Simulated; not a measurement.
# Pd(111) / 4 layers Os(0001) / Pd(111): conductance against the span of the transmission's k-mesh, part 2 of 2

Aim: how far does the span of the transmission's k-mesh move the conductance of Pd(111) / 4 layers Os(0001) / Pd(111), and what does each rung cost?

unnamed code; plane-wave DFT, PBE, PAW files; ballistic transport by layer matching (Landauer), zero bias.

So far, transmission per spin nearest the Fermi level: step 4 (rung 3) 0.476; step 5 (rung 4) 0.503; step 6 (rung 5) 0.465. Also lead conductance per cell (G₀): step 4 1.28; step 5 1.30; step 6 1.32.

**7. Rung 6**

This rung of a ladder sets the span of the transmission's k-mesh to 150 Å.

The input, input.yaml:

```yaml
crystal:
  lattice:
    - [2.7505039575, 0.0, 0.0]
    - [-1.3752519787, 2.3820063004, 0.0]
    - [0.0, 0.0, 30.9944276057]
  atoms:
    - { symbol: Pd, position: [0.0, 0.0, 0.0362287232] }
    - { symbol: Pd, position: [0.3333333333, 0.6666666667, 0.1086861696] }
    - { symbol: Pd, position: [0.6666666667, 0.3333333333, 0.181143616] }
    - { symbol: Pd, position: [0.0, 0.0, 0.2536010624] }
    - { symbol: Os, position: [0.3333333333, 0.6666666667, 0.3242579776] }
    - { symbol: Os, position: [0.6666666667, 0.3333333333, 0.3931143616] }
    - { symbol: Os, position: [0.3333333333, 0.6666666667, 0.4619707456] }
    - { symbol: Os, position: [0.6666666667, 0.3333333333, 0.5308271296] }
    - { symbol: Pd, position: [0.0, 0.0, 0.6014840448] }
    - { symbol: Pd, position: [0.3333333333, 0.6666666667, 0.6739414912] }
    - { symbol: Pd, position: [0.6666666667, 0.3333333333, 0.7463989376] }
    - { symbol: Pd, position: [0.0, 0.0, 0.818856384] }
    - { symbol: Pd, position: [0.3333333333, 0.6666666667, 0.8913138304] }
    - { symbol: Pd, position: [0.6666666667, 0.3333333333, 0.9637712768] }
kpoints:
  mp_grid: { grid: [13, 13, 1] }
hamiltonian:
  xc: pbe
scf:
  occupations: { method: fermi_dirac, width: 0.1 }
output:
  transmission:
    leads: [[0, 1]]
    kmesh: [64, 64]
    e_range: [-0.27, 0.27]
    de: 0.036
```

Run with:

```console
dft run input.yaml --threads 4 --pin off --max-ram 8192MiB --backend cpu --events-out ev --progress --plain --runs-dir out
```

Numbers of over 12 decimals in the logs are rounded to 6 here.

The program printed:

```text
[...]
Crystal: 14 atoms, lattice volume = 203.067 Å³
Basis set: ecut = 420 eV, 3961 PW (Γ)
Bands: 147, of which v1, the nominal top of the filled ones, is band 122 counted from 1 (121 counted from 0)
Symmetry: 12 space group operations
[...]
k-points: 21 of 169
[...]
--- Transmission ---
  basis      : 55 plane waves across, 50 finite elements along
  points     : 374, standing for a mesh of 64 x 64
[...]
filled         : 41.0 meV over the level at which it is neutral
    channels       : 1.220459e0 a spin
[...]
slowest decay  : 0.0152 /Å at (0.3125, 0.2969)
  junction   : crystal 0 to crystal 0, -1.55 to 27.20 Å
    transmission   : 4.494703e-1 a spin
[...]
resistance     : 1.2148e-3 Ω µm² beyond half of each lead's own
[key lines of the parts left out:]
SCF converged after 10 iterations
Free energy (F): -115266.509694 eV
Fermi energy:    21.646812 eV
```

It took 6.2 min on 4 threads of Arm Neoverse V1, shared host; peak memory 1.1 GiB.

This step gave:

```
estimated errors of the lead's conductance                                 : 0, 1.2, 14 % (band edges, k-mesh, distance from neutral)
lead conductance per cell                                                  : 1.316 G₀
conductance of the junction                                                : 5.38e14 S/m²
junction conductance per cell                                              : 0.4553 G₀
estimated errors of the junction's conductance                             : 1.2, 1.6, 1.3, 11.3, 6 % (energy step, band edges, k-mesh, leads' steps, distance from neutral)
area resistance that the stack adds (contact term taken off, spin by spin) : 1.215 fΩ m²
```

Per spin. Transmission, zone mean against energy, zero at the Fermi level:

| energy (eV) | transmission, zone mean |
| --- | --- |
| -0.270 | 0.631 |
| -0.234 | 0.622 |
| -0.198 | 0.598 |
| -0.162 | 0.570 |
| -0.126 | 0.531 |
| -0.090 | 0.519 |
| -0.054 | 0.497 |
| -0.018 | 0.465 |
| 0.018 | 0.449 |
| 0.054 | 0.423 |
| 0.090 | 0.375 |
| 0.126 | 0.331 |
| 0.162 | 0.285 |
| 0.198 | 0.249 |
| 0.234 | 0.206 |
| 0.270 | 0.183 |

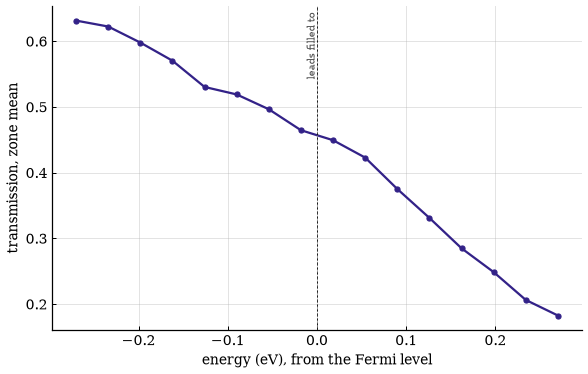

Transmission, zone mean, plotted against energy.

The conductance of the junction is 5.4e14 S/m², 0.28 % under the 5.4e14 S/m² of the last finished run, within the error estimates, leads' steps apart, of 6.2 and 6 %. The estimate from the leads' steps, 11 %, is larger still.

**8. Cost and result by level**

Times are for 4 threads of Arm Neoverse V1, shared host. The series side by side:

| no. | rung (Å) | conductance of the junction (S/m²) | area resistance that the stack adds (contact term taken off, spin by spin) (fΩ m²) | time | memory (GiB) |
| --- | --- | --- | --- | --- | --- |
| 1 | 35 | 5.61e14 | 1.119 | 41 s | 1.1 |
| 2 | 60 | 5.56e14 | 1.145 | 76 s | 1.1 |
| 3 | 100 | 5.40e14 | 1.212 | 3 min | 1.1 |
| 4 | 150 | 5.38e14 | 1.215 | 6.2 min | 1.1 |

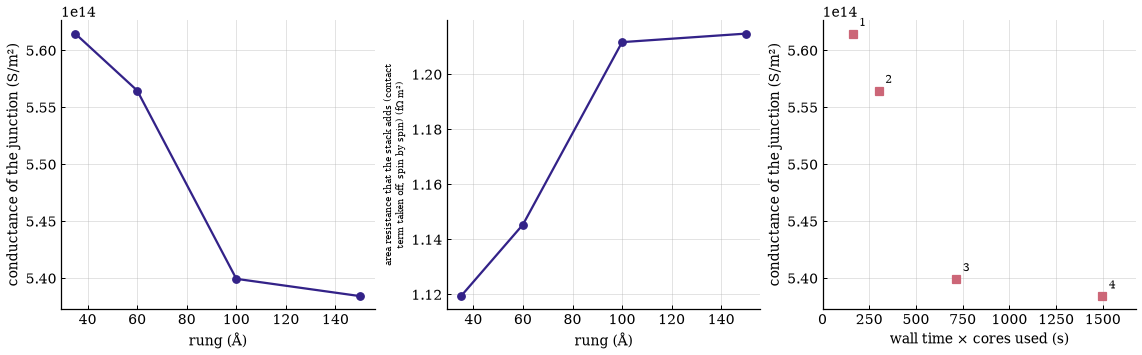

The series as plots; the last panel sets the first result against cost, with the runs numbered as in the table.

The runs together. The transmission, zone mean by energy, zero at the Fermi level:

| energy (eV) | 35 | 60 | 100 | 150 |
| --- | --- | --- | --- | --- |
| -0.270 | 0.669 | 0.618 | 0.629 | 0.631 |
| -0.234 | 0.629 | 0.618 | 0.617 | 0.622 |
| -0.198 | 0.577 | 0.589 | 0.606 | 0.598 |
| -0.162 | 0.584 | 0.523 | 0.556 | 0.570 |
| -0.126 | 0.560 | 0.510 | 0.539 | 0.531 |
| -0.090 | 0.534 | 0.492 | 0.526 | 0.519 |
| -0.054 | 0.500 | 0.492 | 0.492 | 0.497 |
| -0.018 | 0.476 | 0.503 | 0.465 | 0.465 |
| 0.018 | 0.457 | 0.464 | 0.451 | 0.449 |
| 0.054 | 0.504 | 0.420 | 0.414 | 0.423 |
| 0.090 | 0.430 | 0.385 | 0.366 | 0.375 |
| 0.126 | 0.331 | 0.317 | 0.333 | 0.331 |
| 0.162 | 0.274 | 0.290 | 0.277 | 0.285 |
| 0.198 | 0.242 | 0.252 | 0.247 | 0.249 |
| 0.234 | 0.232 | 0.190 | 0.209 | 0.206 |
| 0.270 | 0.186 | 0.181 | 0.194 | 0.183 |

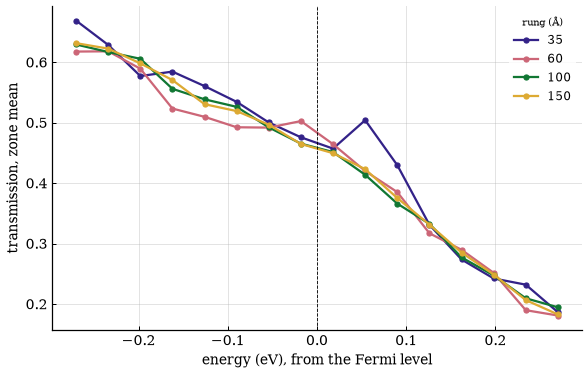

Transmission, zone mean against energy.

**9. What came out**

| Quantity | Value |
| --- | --- |
| conductance, span of the transmission's k-mesh 35 | 0.5615×10¹⁵ S/m² |
| conductance, span of the transmission's k-mesh 60 | 0.5565×10¹⁵ S/m² |
| conductance, span of the transmission's k-mesh 100 | 0.5400×10¹⁵ S/m² |
| conductance, span of the transmission's k-mesh 150 | 0.5384×10¹⁵ S/m² |

In words: Over the ladder the conductance spans 31 %. Distance from the last rung (150, 6.2 min): 10: 20 % in 18 s; 20: 8.7 % in 24 s; 35: 4.3 % in 41 s; 60: 3.4 % in 76 s; 100: 0.28 % in 3 min. From 100 on, every rung lies within 2 % of the last, at 48 % of its time. The area resistance, a difference of two terms and so more sensitive, spans 1.12 to 1.21 fΩ m² over the rungs at advised settings. The last rung is a reference, not a proven limit, and errors from the settings that all rungs share don't show in this ladder. Spin-orbit coupling is left out, which matters for Os. Among the rungs at advised settings, the program's error estimates for the conductances, leads' steps apart, run from 5.9 to 17 %. Os(0001) is stretched by 0.60 % in plane to fit Pd(111), at its own atomic volume.

[Logs are printed without paths, hosts, clocks, repeated set-up lines and the standing remarks that a program may print on its own settings, such as how far it seeks lower states.]

[Hosts, paths, dates, database ids (printed as entryN), source tags and the programs' standing remarks are cut or masked in the printed files.]
